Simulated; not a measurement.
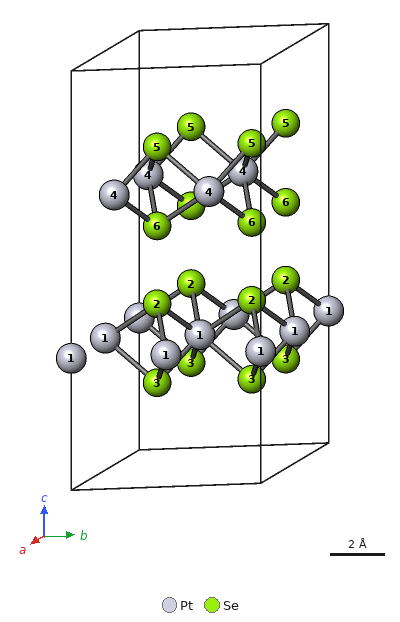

Figure 1. The input geometry (ball-and-stick view of the 2 × 2 repeat of the cell, with the vacuum cut short, seen slightly off an axis; atoms are numbered from 1 in the order of the input). An atom can appear more than once, as a periodic image.

## Run report: PtSe2, single-point calculation

System: PtSe2 (slab, 6 atoms in the cell).
Method: DFT, PBEsol, dispersion d3bj, paw_fr, spin-orbit coupling, PAW set soft_1.

The run did not end well. Figures and captions count atoms from 1; the log counts them from 0 in places.

Output:
```
Warning: [file] the record states the generating functional pbe (its physics header spells it `PBE`), which answers neither for hamiltonian.xc's functional nor for the pbesol family's — results may be inconsistent (PPs are generated against a specific XC)
Warning: [file] the record states the generating functional pbe (its physics header spells it `PBE`), which answers neither for hamiltonian.xc's functional nor for the pbesol family's — results may be inconsistent (PPs are generated against a specific XC)
Engine: dft, aarch64-unknown-linux-gnu
Pseudopotentials: kind: paw_fr
Pseudopotential: Pt, paw, valence charge 18, recommended cutoff 420 eV (normal), [file]
Pseudopotential: Se, paw, valence charge 16, recommended cutoff 420 eV (normal), [file]
Functional definition: PBEsol
  exchange = pbesol_x
  correlation = pbesol_c
non-collinear run that drives no moment, with spin-orbit: no starting moment large enough to seed its density (crystal.atoms[].spin), no starting occupations that ask for one, no magnetisation constraint and no magnetic field, so the semilocal B_xc is pinned to zero
Crystal: 6 atoms, lattice volume = 259.109 Å³
Basis set: ecut = 420 eV, 5017 PW (Γ), exchange–correlation on 48×48×320 points (8 copies of the dense FFT grid, shifted against one another)
Bands: 120, of which v1, the nominal top of the filled ones, is band 100 counted from 1 (99 counted from 0)
Symmetry: 6 space group operations + 6 with time reversal
Space group: P3m1 (ITA 156), of the structure as read, at distance tolerance 6.4e-5 Å
k-points: 12 of 81 (time reversal used)
Projection manifold: j_resolved (fully-relativistic pseudo-atomic orbitals)
Non-local potential: Pt, projectors of the file, resolved by j, l = 0: 3, l = 1: 4, l = 2: 4, l = 3: 2
Non-local potential: Se, projectors of the file, resolved by j, l = 0: 2, l = 1: 4, l = 2: 6, l = 3: 2
PAW form: soft (Blöchl's): semilocal exchange-correlation on the pseudo side does not see the compensation charge
PAW frozen core: Pt, regenerated for the run's functional, and the local potential with it (the file was generated under x = pbe(κ = 0.804, μ = 0.2195149727645171), c = pbe(β = 0.06672455060314922))
PAW frozen core: Se, regenerated for the run's functional, and the local potential with it (the file was generated under x = pbe(κ = 0.804, μ = 0.2195149727645171), c = pbe(β = 0.06672455060314922))
PAW one-centre angular grid: Pt, 590 points (default); XC on 64 Gauss nodes
PAW one-centre angular grid: Se, 590 points (default); XC on 64 Gauss nodes
Initial density: superposition of atomic densities (neutral atoms: chi_scale 0, normalization atom)
Initial wavefunctions: pseudopotential atomic-orbital guess
Functional: x = pbesol(κ = 0.804, μ = 0.12345679012345678), c = pbesol(β = 0.046)
SCF iter   1: F=—  HF=-46539.204801 eV  |F-HF|=—  |Δ(HF+E_count)|=         —  Δρ=4.83e-2  dr2=7.44e0  dr2_m=0.00e0 (ungated)  ethr=3.10e-3  |M|=0.00e0 ∫|m|=0.00e0 μB  |m|>n=0.0e0 m-floor=0.0e0 τ_xc=0.0e0  β_m=0.90  p=0.000 e·Å  D=2.82e-5 V/Å  ΔV_dip=-0.00 eV  dr2_dipole=2.42e-7  V_vac-E_F(+/−)=4.62/4.62 eV  ⟨swp⟩=9.4  Hψ=7388  notcnv=0  defer=27
efield: sawtooth ramp at fractional position 0.8625 (placed from the atoms, in the widest stretch of the axis that holds none; the zero of the levels goes with the place), width 0.0400; the density the first Hamiltonian is built on has a dipole p = 0.000 e·Å; the dipole correction subtracts the counter field D = 2.82e-5 V/Å, which shifts the + side's vacuum level by -0.00 eV against the − side's; the planar-averaged density in the ramp window peaks in size at 3.8e-5 e/Å³
preconditioner: auto → LDOS  [metal: Δε(μ)=0.040 eV  Ē_g=9.126 eV  σ=0.100 eV  W_gap=0.22  n_scr=70 (ndim 2)  ℏωp=15.3 eV  f_vac=0.489  D(μ)=3.77/eV (n_scr^D=12)  β=0.9 kept]
spin=Noncollinear: LDOS preconditioning applied to the charge; magnetization (m_x, m_y, m_z) channels mix plain (no charge-response kernel on spin).
SCF iter   2: F=—  HF=-46538.083587 eV  |F-HF|=—  |Δ(HF+E_count)|=    1.12e0  Δρ=1.69e-2  dr2=9.96e-1  dr2_m=0.00e0 (ungated)  ethr=3.10e-3  |M|=0.00e0 ∫|m|=0.00e0 μB  |m|>n=0.0e0 m-floor=0.0e0 τ_xc=0.0e0  β_m=0.90  p=-0.001 e·Å  D=-3.68e-4 V/Å  ΔV_dip=0.01 eV  dr2_dipole=2.96e-4  V_vac-E_F(+/−)=4.69/4.68 eV  ⟨swp⟩=2.9  Hψ=2965  notcnv=0  defer=144  κ⁻¹=1.0e0(r=1)
SCF iter   3: F=—  HF=-46537.892197 eV  |F-HF|=—  |Δ(HF+E_count)|=   1.91e-1  Δρ=7.23e-3  dr2=2.28e-1  dr2_m=0.00e0 (ungated)  ethr=9.96e-4  |M|=0.00e0 ∫|m|=0.00e0 μB  |m|>n=0.0e0 m-floor=0.0e0 τ_xc=0.0e0  β_m=0.90  p=0.000 e·Å  D=3.69e-5 V/Å  ΔV_dip=-0.00 eV  dr2_dipole=2.00e-7  V_vac-E_F(+/−)=4.99/4.99 eV  ⟨swp⟩=2.2  Hψ=2624  notcnv=0  defer=144  κ⁻¹=1.0e0(r=1)
SCF iter   4: F=—  HF=-46537.827204 eV  |F-HF|=—  |Δ(HF+E_count)|=   6.50e-2  Δρ=1.64e-3  dr2=2.14e-2  dr2_m=0.00e0 (ungated)  ethr=2.28e-4  |M|=0.00e0 ∫|m|=0.00e0 μB  |m|>n=0.0e0 m-floor=0.0e0 τ_xc=0.0e0  β_m=0.90  p=-0.000 e·Å  D=-1.51e-5 V/Å  ΔV_dip=0.00 eV  dr2_dipole=4.31e-6  V_vac-E_F(+/−)=4.83/4.83 eV  ⟨swp⟩=3.1  Hψ=3023  notcnv=0  defer=146  κ⁻¹=1.0e0(r=1)
SCF iter   5: F=—  HF=-46537.824017 eV  |F-HF|=—  |Δ(HF+E_count)|=   3.19e-3  Δρ=1.18e-3  dr2=1.45e-2  dr2_m=0.00e0 (ungated)  ethr=2.14e-5  |M|=0.00e0 ∫|m|=0.00e0 μB  |m|>n=0.0e0 m-floor=0.0e0 τ_xc=0.0e0  β_m=0.90  p=0.000 e·Å  D=1.77e-5 V/Å  ΔV_dip=-0.00 eV  dr2_dipole=2.42e-7  V_vac-E_F(+/−)=4.86/4.87 eV  ⟨swp⟩=2.6  Hψ=2443  notcnv=0  defer=146  κ⁻¹=1.0e0(r=1)
SCF iter   6: F=—  HF=-46537.822748 eV  |F-HF|=—  |Δ(HF+E_count)|=   1.27e-3  Δρ=6.02e-4  dr2=1.91e-3  dr2_m=0.00e0 (ungated)  ethr=1.45e-5  |M|=0.00e0 ∫|m|=0.00e0 μB  |m|>n=0.0e0 m-floor=0.0e0 τ_xc=0.0e0  β_m=0.90  p=0.000 e·Å  D=2.57e-5 V/Å  ΔV_dip=-0.00 eV  dr2_dipole=1.19e-9  V_vac-E_F(+/−)=4.87/4.87 eV  ⟨swp⟩=2.0  Hψ=1626  notcnv=0  defer=146  κ⁻¹=1.0e0(r=1)
SCF iter   7: F=—  HF=-46537.822693 eV  |F-HF|=—  |Δ(HF+E_count)|=   5.46e-5  Δρ=4.92e-4  dr2=1.59e-3  dr2_m=0.00e0 (ungated)  ethr=1.91e-6  |M|=0.00e0 ∫|m|=0.00e0 μB  |m|>n=0.0e0 m-floor=0.0e0 τ_xc=0.0e0  β_m=0.90  p=-0.000 e·Å  D=-1.16e-6 V/Å  ΔV_dip=0.00 eV  dr2_dipole=1.75e-8  V_vac-E_F(+/−)=4.85/4.85 eV  ⟨swp⟩=2.2  Hψ=2455  notcnv=0  defer=146  κ⁻¹=1.0e0(r=1)
SCF iter   8: F=—  HF=-46537.822256 eV  |F-HF|=—  |Δ(HF+E_count)|=   4.37e-4  Δρ=1.44e-4  dr2=3.32e-4  dr2_m=0.00e0 (ungated)  ethr=1.59e-6  |M|=0.00e0 ∫|m|=0.00e0 μB  |m|>n=0.0e0 m-floor=0.0e0 τ_xc=0.0e0  β_m=0.90  p=0.000 e·Å  D=1.64e-5 V/Å  ΔV_dip=-0.00 eV  dr2_dipole=4.11e-9  V_vac-E_F(+/−)=4.86/4.86 eV  ⟨swp⟩=2.0  Hψ=1810  notcnv=0  defer=146  κ⁻¹=1.0e0(r=1)
SCF iter   9: F=—  HF=-46537.822243 eV  |F-HF|=—  |Δ(HF+E_count)|=   1.25e-5  Δρ=1.42e-4  dr2=1.46e-4  dr2_m=0.00e0 (ungated)  ethr=3.32e-7  |M|=0.00e0 ∫|m|=0.00e0 μB  |m|>n=0.0e0 m-floor=0.0e0 τ_xc=0.0e0  β_m=0.90  p=0.000 e·Å  D=1.97e-5 V/Å  ΔV_dip=-0.00 eV  dr2_dipole=1.45e-10  V_vac-E_F(+/−)=4.86/4.86 eV  ⟨swp⟩=2.0  Hψ=1702  notcnv=0  defer=146  κ⁻¹=1.0e0(r=1)
SCF iter  10: F=—  HF=-46537.822226 eV  |F-HF|=—  |Δ(HF+E_count)|=   1.68e-5  Δρ=8.02e-5  dr2=4.06e-5  dr2_m=0.00e0 (ungated)  ethr=1.46e-7  |M|=0.00e0 ∫|m|=0.00e0 μB  |m|>n=0.0e0 m-floor=0.0e0 τ_xc=0.0e0  β_m=0.90  p=0.000 e·Å  D=1.17e-5 V/Å  ΔV_dip=-0.00 eV  dr2_dipole=1.47e-9  V_vac-E_F(+/−)=4.86/4.86 eV  ⟨swp⟩=2.8  Hψ=2807  notcnv=0  defer=146  κ⁻¹=1.0e0(r=1)
```

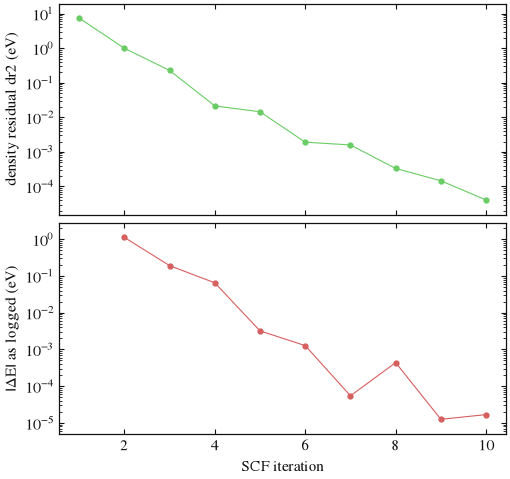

Figure 2. Convergence of the self-consistent field: density residual dr2 and size of the energy change against the SCF iteration. The run ended after 10 iterations.

```
Error: SIGTERM received: cancelled by the caller after 10 completed SCF iterations
```

This output came from the following input.

The input:
```yaml
crystal:
  lattice:
    - [3.5659183657, 0.0, 0.0]
    - [-1.7829591829, 3.0881758925, 0.0]
    - [0.0, 0.0, 23.529262139]
  atoms:
    - { symbol: Pt, position: [0.0, 0.0, 0.2564163559] }
    - { symbol: Se, position: [0.3333333333, 0.6666666667, 0.3194119115] }
    - { symbol: Se, position: [0.3333333333, 0.6666666667, 0.1912512162] }
    - { symbol: Pt, position: [0.6666666667, 1.3333333333, 0.5084997962] }
    - { symbol: Se, position: [0.3333333333, 0.6666666667, 0.5736655783] }
    - { symbol: Se, position: [0.3333333333, 0.6666666667, 0.4455111239] }
kpoints:
  mp_grid: { grid: [9, 9, 1] }
hamiltonian:
  xc: pbesol
  pseudopotentials: { kind: paw_fr, paw: { folder: soft_1 } }
  dispersion: d3bj
scf:
  occupations: { method: gaussian, width: 0.1 }
  mixing: { algorithm: anderson, beta: 0.9, ndim: 2 }
output:
  forces: true
  eigenvalues: true
efield:
  axis: 3
  dipole_correction: true
  ramp_width: 0.04
magnetization:
  noncollinear: true
  spin_orbit: true
```

Command:
```bash
dft run input.yaml --threads 1 --pin off --max-ram 3072MiB --backend cpu --events-out ev --progress --plain --runs-dir out
```

What the run reported:

- outcome: stopped at the time limit
- hardware: 1 thread of Arm Neoverse V1, 24 GiB of memory available, shared host
- wall time: 2.2 min
- peak memory: 1.2 GiB

Diagnosis:

The run was cut off by its time limit, so the output is incomplete. The program warns: the PAW datasets were made with another functional.
